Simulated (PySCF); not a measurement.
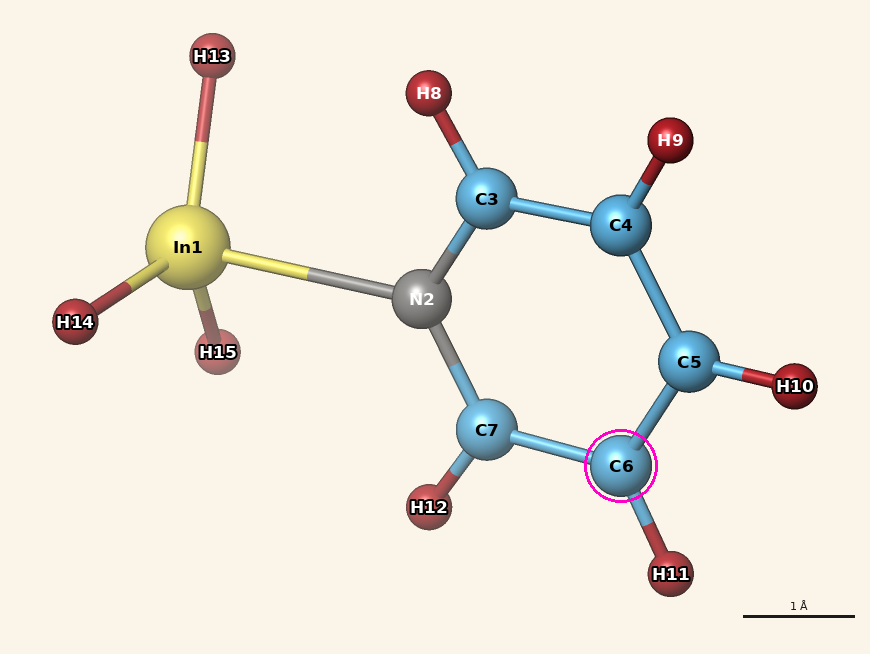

Orthographic view. Atoms fade into the background with distance from the viewer. The geometry was computed by an optimisation with PBE0-D3(BJ)/def2-SVP. No frequency run is at hand to confirm it as a minimum.

Q: Which atoms are bonded to the circled atom?

A: The circled atom is C6; it is bonded to C5, C7, H11.

Q: Of C7 and H12, which is nearer the viewer?

A: C7; the bond to H12 points away from the viewer, so it looks shorter than its 1.09 Å.

Q: What is the shortest path along bonds from the circled atom to In1?

A: C6–C7–N2–In1, 3 bonds; through space the two are 4.61 Å apart.

Q: Which atom is farthest from the viewer?

A: H15, 2.7 Å behind the mean position.

Cost: the PBE0-D3(BJ)/def2-SVP geometry optimisation behind this (15 atoms in its input) took 2 min of wall time on one thread of Arm Neoverse V2, with a peak memory of 0.61 GiB. The host was shared, so the time is rough.
